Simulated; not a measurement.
# Puckered GeS 3 layers: how its atoms lie

Puckered GeS 3 layers; a = 4.228 Å and b = 3.740 Å in the plane. Cell and atoms were relaxed with PBE with D3(BJ) dispersion.

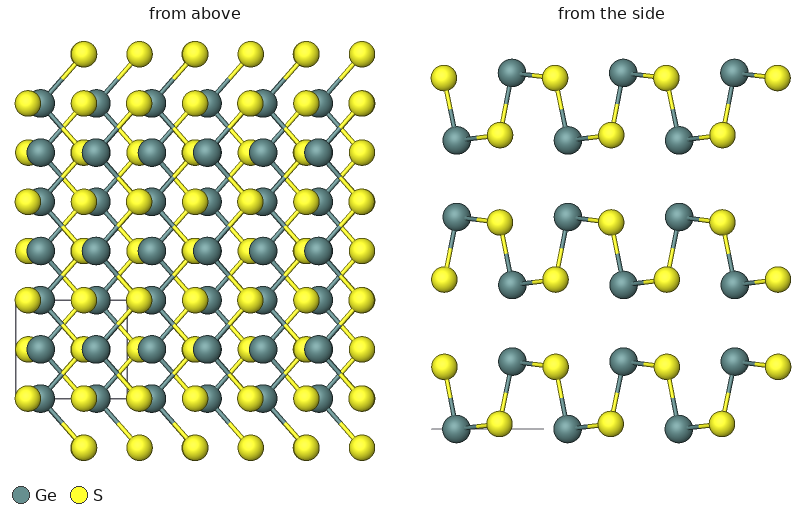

Three layers lie on one another. The gap between them, from the highest nuclei of one to the lowest of the next, measures 2.91 Å, and no bonds cross it. The closest atoms on its two sides are 3.46 Å apart. Around each Ge lie three S, 2.41–2.50 Å away.

The run (cell relaxation, PBE-D3(BJ), GeS, 12 atoms, k-mesh 8×8×1, cutoff 420 eV) took 27 min on 4 threads of Intel Xeon at 2.50GHz (Skylake/Cascade Lake), shared host.
